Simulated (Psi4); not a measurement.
**SnH2F2 (SMILES [F][SnH2][F]): DLPNO-MP2/def2-SVP (density fitting, core potential, density fitting for correlation, pno convergence normal, sweep point 2)**

What is the energy change on altering one bond length of SnH2F2 at DLPNO-MP2/def2-SVP (density fitting, core potential, density fitting for correlation, pno convergence normal, sweep point 2)? 

Program for the calculation: Psi4 1.11.

**1. The system as given**

The species is SnH2F2 (5 atoms), meant as a singlet with charge 0. As SMILES, `[F][SnH2][F]`. The coordinates come from a PBE0-D4/def2-TZVP relaxation.

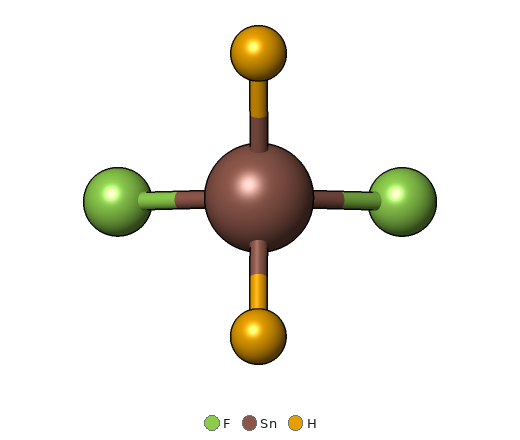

Viewed from a chosen angle; fluorine green, tin brown, hydrogen amber.

**2. The energy at DLPNO-MP2/def2-SVP (density fitting, core potential, density fitting for correlation, pno convergence normal, sweep point 2)**

Contents of calc.dat:

```
memory 1600 mb

molecule geom {
  0 1
  F     -0.64912092    -0.67330942     3.29076907
  Sn     0.24358570    -0.13832795    -0.16289439
  F     -2.32663080     2.09891881    -1.34624089
  H     -0.16516206    -2.92359529    -1.68015550
  H      2.99181440     1.49685206    -0.17952398
  units bohr
  symmetry c1
}

set basis def2-SVP
set puream true
set scf_type df
set num_frozen_docc 6
set pno_convergence normal

result, w = energy("dlpno-mp2", return_wfn=True)
```

Launch:

```console
$ psi4 -n 1 calc.dat calc.out
```

calc.out:

```text
Psi4 1.11 release

   => Loading Basis Set <=

    Name: DEF2-SVP
    Role: ORBITAL
    Keyword: BASIS

    !!!  WARNING: ECP capability is in beta. Please check occupations closely.  !!!

         ---------------------------------------------------------
                                   SCF
                              RHF Reference
                        1 Threads,   1525 MiB Core
         ---------------------------------------------------------

  ==> Geometry <==

    Molecular point group: c1
    Full point group: C1

    Geometry (in Bohr), charge = 0, multiplicity = 1:

       Center              X                  Y                   Z               Mass
    ------------   -----------------  -----------------  -----------------  -----------------
         F           -0.496043656848    -0.729968195138     3.193609103607    18.998403162730
         SN           0.396662963152    -0.194986725138    -0.260054356393   119.902201630000
         F           -2.173553536848     2.042260034862    -1.443400856393    18.998403162730
         H           -0.012084796848    -2.980254065138    -1.777315466393     1.007825032230
         H            3.144891663152     1.440193284862    -0.276683946393     1.007825032230

  Running in c1 symmetry.

  Rotational constants: A =      0.35630  B =      0.18813  C =      0.13175 [cm^-1]
  Rotational constants: A =  10681.54837  B =   5640.01000  C =   3949.61964 [MHz]
  Nuclear repulsion =  144.609737176078340

  Charge       = 0
  Multiplicity = 1
  Electrons    = 42
  Nalpha       = 21
  Nbeta        = 21

  ==> Algorithm <==

  SCF Algorithm Type is DF.
  DIIS enabled.
  MOM disabled.
  Fractional occupation disabled.
  Guess Type is SAD.
  Energy threshold   = 1.00e-08
  Density threshold  = 1.00e-08
  Integral threshold = 1.00e-12

  ==> Primary Basis <==

  Basis Set: DEF2-SVP
    Blend: DEF2-SVP
    Number of shells: 28
    Number of basis functions: 64
    Number of Cartesian functions: 68
    Spherical Harmonics?: true
    Max angular momentum: 2

  Core potential: DEF2-SVP
    Number of shells: 4
    Number of ECP primitives: 18
    Number of ECP core electrons: 28
    Max angular momentum: 3

   => Loading Basis Set <=

    Name: (DEF2-SVP AUX)
    Role: JKFIT
    Keyword: DF_BASIS_SCF

  ==> Integral Setup <==

  DFHelper Memory: AOs need 0.015 GiB; user supplied 1.118 GiB.
  SCF_SUBTYPE=INCORE selected. In-core MEM_DF algorithm will be used.
  Using in-core AOs.

  ==> MemDFJK: Density-Fitted J/K Matrices <==

    J tasked:                   Yes
    K tasked:                   Yes
    wK tasked:                   No
    Memory [MiB]:              1144
    Algorithm:                 Core
    Schwarz Cutoff:           1E-12
    Mask sparsity (%):       0.9277
    Fitting Condition:        1E-10

   => Auxiliary Basis Set <=

  Basis Set: (DEF2-SVP AUX)
    Blend: DEF2-UNIVERSAL-JKFIT
    Number of shells: 108
    Number of basis functions: 408
    Number of Cartesian functions: 535
    Spherical Harmonics?: true
    Max angular momentum: 5

  Minimum eigenvalue in the overlap matrix is 3.6119878624E-02.
  Reciprocal condition number of the overlap matrix is 9.8452618206E-03.
    Using symmetric orthogonalization.

  ==> Pre-Iterations <==

  SCF Guess: Superposition of Atomic Densities via on-the-fly atomic UHF (no occupation information).

   -------------------------
    Irrep   Nso     Nmo
   -------------------------
     A         64      64
   -------------------------
    Total      64      64
   -------------------------

  ==> Iterations <==

                           Total Energy        Delta E     RMS |[F,P]|

   @DF-RHF iter SAD:  -410.75098655512670   -4.10751e+02   0.00000e+00
   @DF-RHF iter   1:  -413.15783845695171   -2.40685e+00   8.22193e-03 ADIIS/DIIS
   @DF-RHF iter   2:  -413.21344451214708   -5.56061e-02   5.84044e-03 ADIIS/DIIS
   @DF-RHF iter   3:  -413.25589119049636   -4.24467e-02   2.59471e-04 ADIIS/DIIS
   @DF-RHF iter   4:  -413.25614923797195   -2.58047e-04   9.53280e-05 DIIS
   @DF-RHF iter   5:  -413.25619202816773   -4.27902e-05   2.30179e-05 DIIS
   @DF-RHF iter   6:  -413.25619520147677   -3.17331e-06   5.90803e-06 DIIS
   @DF-RHF iter   7:  -413.25619536104125   -1.59564e-07   2.22767e-06 DIIS
   @DF-RHF iter   8:  -413.25619537094803   -9.90678e-09   4.52654e-07 DIIS
   @DF-RHF iter   9:  -413.25619537154199   -5.93957e-10   7.57841e-08 DIIS
   @DF-RHF iter  10:  -413.25619537156842   -2.64322e-11   1.42805e-08 DIIS
   @DF-RHF iter  11:  -413.25619537156939   -9.66338e-13   3.15003e-09 DIIS
  Energy and wave function converged.

  ==> Post-Iterations <==

    Orbital Energies [Eh]
    ---------------------

    Doubly Occupied:

       1A    -26.239195     2A    -26.239178     3A     -5.929901
       4A     -4.122099     5A     -4.120970     6A     -4.118221
       7A     -1.518051     8A     -1.509888     9A     -1.388146
      10A     -1.387181    11A     -1.383951    12A     -1.376339
      13A     -1.361749    14A     -0.728635    15A     -0.625111
      16A     -0.621325    17A     -0.621276    18A     -0.603862
      19A     -0.590709    20A     -0.550272    21A     -0.490880

    Virtual:

      22A      0.092931    23A      0.107156    24A      0.118164
      25A      0.203792    26A      0.256784    27A      0.313714
      28A      0.406877    29A      0.407980    30A      0.494845
      31A      0.544060    32A      0.577419    33A      0.585924
      34A      0.740591    35A      0.902779    36A      0.912365
      37A      1.499110    38A      1.502127    39A      1.547703
      40A      1.561487    41A      1.575787    42A      1.639633
      43A      1.674823    44A      1.771641    45A      1.810404
      46A      1.865035    47A      2.016984    48A      2.021661
      49A      2.104228    50A      2.173274    51A      3.472369
      52A      3.491864    53A      3.496001    54A      3.497418
      55A      3.504335    56A      3.530745    57A      3.532037
      58A      3.562156    59A      3.632681    60A      3.633638
      61A     15.371169    62A     15.548751    63A     15.735328
      64A     52.397895

    Final Occupation by Irrep:
              A
    DOCC [    21 ]
    NA   [    21 ]
    NB   [    21 ]

  @DF-RHF Final Energy:  -413.25619537156939

   => Energetics <=

    Nuclear Repulsion Energy =            144.6097371760783403
    One-Electron Energy =                -944.6779877001970362
    Two-Electron Energy =                 386.8120551525492488
    Total Energy =                       -413.2561953715693903

Computation Completed

Properties will be evaluated at   0.000000,   0.000000,   0.000000 [a0]

Properties computed using the SCF density matrix

 Multipole Moments:

 ------------------------------------------------------------------------------------
     Multipole            Electronic (a.u.)      Nuclear  (a.u.)        Total (a.u.)
 ------------------------------------------------------------------------------------

 L = 1.  Multiply by 2.5417464519 to convert [e a0] to [Debye]
 Dipole X            :         13.3645645          -12.1669827            1.1975818
 Dipole Y            :         -6.5695301            5.9808578           -0.5886723
 Dipole Z            :         -8.7617491            7.9766790           -0.7850702
 Magnitude           :                                                    1.5482482

 ------------------------------------------------------------------------------------

	total time  =          1 seconds =       0.02 minutes

  //>>>>>>>>>>>>>>>>>>>>>>>>>>>>>>>>>>>//
  //             DLPNO-MP2             //
  //<<<<<<<<<<<<<<<<<<<<<<<<<<<<<<<<<<<//

   => Loading Basis Set <=

    Name: (DEF2-SVP AUX)
    Role: RIFIT
    Keyword: DF_BASIS_MP2

   --------------------------------------------
                     DLPNO-MP2
   --------------------------------------------

  DLPNO convergence set to NORMAL.

  Detailed DLPNO thresholds and cutoffs:
    T_CUT_DO     = 1.000e-02
    T_CUT_PNO    = 1.000e-08
    T_CUT_DO_IJ  = 1.000e-05
    T_CUT_PRE    = 1.000e-06
    T_CUT_DO_PRE = 3.000e-02
    T_CUT_MKN    = 1.000e-03
    T_CUT_CLMO   = 1.000e-04
    T_CUT_CPAO   = 1.000e-04
    S_CUT        = 1.000e-08
    F_CUT        = 1.000e-05

  ==> Boys Localizer <==

    Convergence =   1.000E-12
    Maxiter     =        1000

    Iteration                   Metric       Residual
    @Boys    0   1.8372113257758748E+01              -
    @Boys    1   8.0863342871259704E+01   3.401418E+00
    @Boys    2   1.0082106280423356E+02   2.468080E-01
    @Boys    3   1.0197733288628118E+02   1.146854E-02
    @Boys    4   1.0204744764432834E+02   6.875524E-04
    @Boys    5   1.0207921141459980E+02   3.112647E-04
    @Boys    6   1.0210081511082879E+02   2.116366E-04
    @Boys    7   1.0211386761767137E+02   1.278394E-04
    @Boys    8   1.0212008790577335E+02   6.091521E-05
    @Boys    9   1.0212338376268360E+02   3.227433E-05
    @Boys   10   1.0212477930129458E+02   1.366522E-05
    @Boys   11   1.0212539613787396E+02   6.040029E-06
    @Boys   12   1.0212573283138364E+02   3.296864E-06
    @Boys   13   1.0212591041938057E+02   1.738915E-06
    @Boys   14   1.0212603919856048E+02   1.260984E-06
    @Boys   15   1.0212611938701887E+02   7.851911E-07
    @Boys   16   1.0212620422657145E+02   8.307331E-07
    @Boys   17   1.0212628739168755E+02   8.143367E-07
    @Boys   18   1.0212636581927083E+02   7.679471E-07
    @Boys   19   1.0212642197719489E+02   5.498866E-07
    @Boys   20   1.0212647880990443E+02   5.564937E-07
    @Boys   21   1.0212654088353558E+02   6.078113E-07
    @Boys   22   1.0212661499416689E+02   7.256745E-07
    @Boys   23   1.0212668017835807E+02   6.382684E-07
    @Boys   24   1.0212673587577288E+02   5.453758E-07
    @Boys   25   1.0212680316094348E+02   6.588399E-07
    @Boys   26   1.0212685355266984E+02   4.934231E-07
    @Boys   27   1.0212691154539897E+02   5.678500E-07
[... 309 lines of this table left out ...]
    @Boys  337   1.0212873872883478E+02   2.412661E-12
    @Boys  338   1.0212873872904754E+02   2.083301E-12
    @Boys  339   1.0212873872924564E+02   1.939702E-12
    @Boys  340   1.0212873872940435E+02   1.553988E-12
    @Boys  341   1.0212873872961191E+02   2.032374E-12
    @Boys  342   1.0212873872979893E+02   1.831168E-12
    @Boys  343   1.0212873872995493E+02   1.527550E-12
    @Boys  344   1.0212873873006552E+02   1.082838E-12
    @Boys  345   1.0212873873021564E+02   1.469943E-12
    @Boys  346   1.0212873873038264E+02   1.635110E-12
    @Boys  347   1.0212873873054647E+02   1.604220E-12
    @Boys  348   1.0212873873068615E+02   1.367671E-12
    @Boys  349   1.0212873873078334E+02   9.516228E-13

    Boys Localizer converged.

  ==> Forming Local MO Domains <==

    Auxiliary BFs per Local MO:
      Average =  174 AUX BFs (2 atoms)
      Min     =  114 AUX BFs (1 atoms)
      Max     =  238 AUX BFs (5 atoms)

    Projected AOs per Local MO:
      Average =   64 PAOs (5 atoms)
      Min     =   64 PAOs (5 atoms)
      Max     =   64 PAOs (5 atoms)

    Local MOs per Local MO:
      Average =   15 LMOs
      Min     =   15 LMOs
      Max     =   15 LMOs

    Screened 0 of 225 LMO pairs (0.00 %)
             0 pairs met overlap criteria
             15 pairs met energy criteria

    Screened LMO pair energy =  0.000000000000

  ==> Merging LMO Domains into LMO Pair Domains <==

    Auxiliary BFs per Local MO pair:
      Average =  203 AUX BFs (3 atoms)
      Min     =  114 AUX BFs (1 atoms)
      Max     =  238 AUX BFs (5 atoms)

    Local MOs per Local MO pair:
      Average =   15 LMOs
      Min     =   15 LMOs
      Max     =   15 LMOs

    Projected AOs per Local MO pair:
      Average =   64 PAOs (5 atoms)
      Min     =   64 PAOs (5 atoms)
      Max     =   64 PAOs (5 atoms)

    Coefficient sparsity in AO -> LMO transform:   0.00 %
    Coefficient sparsity in AO -> PAO transform:   0.00 %
    Coefficient sparsity in combined transforms:   0.00 %

    Storing transformed LMO/PAO integrals in sparse format.
    Required memory: 0.002 GiB (0.00 % reduction from dense format)

  ==> Transforming 3-Index Integrals to LMO/PAO basis <==

  ==> Forming Pair Natural Orbitals <==

    Natural Orbitals per Local MO pair:
      Avg:  28 NOs
      Min:  12 NOs
      Max:  43 NOs

    PNO truncation energy = -0.000013889952

  ==> Local MP2 <==

    E_CONVERGENCE = 1.00e-06
    R_CONVERGENCE = 1.00e-06

                     Corr. Energy    Delta E     Max R
  @LMP2 iter   0:  -0.483669256494 -4.837e-01  1.277e-03
  @LMP2 iter   1:  -0.489421637892 -5.752e-03  3.968e-04
  @LMP2 iter   2:  -0.489690789550 -2.692e-04  1.075e-04
  @LMP2 iter   3:  -0.489725706781 -3.492e-05  2.623e-05
  @LMP2 iter   4:  -0.489727644859 -1.938e-06  3.967e-06
  @LMP2 iter   5:  -0.489727705130 -6.027e-08  1.144e-06
  @LMP2 iter   6:  -0.489727708343 -3.213e-09  1.888e-07

  Total DLPNO-MP2 Correlation Energy:  -0.489741598295
    MP2 Correlation Energy:            -0.489727708343
    LMO Truncation Correction:          0.000000000000
    PNO Truncation Correction:         -0.000013889952

	total time  =          1 seconds =       0.02 minutes

    Psi4 run time: 0:00:02.17
```

Wall time 3.6 s (1 thread of Intel Xeon Platinum 8375C at 2.90GHz (Ice Lake), shared host); peak memory 0.24 GiB.

[end of part 1 of 2]
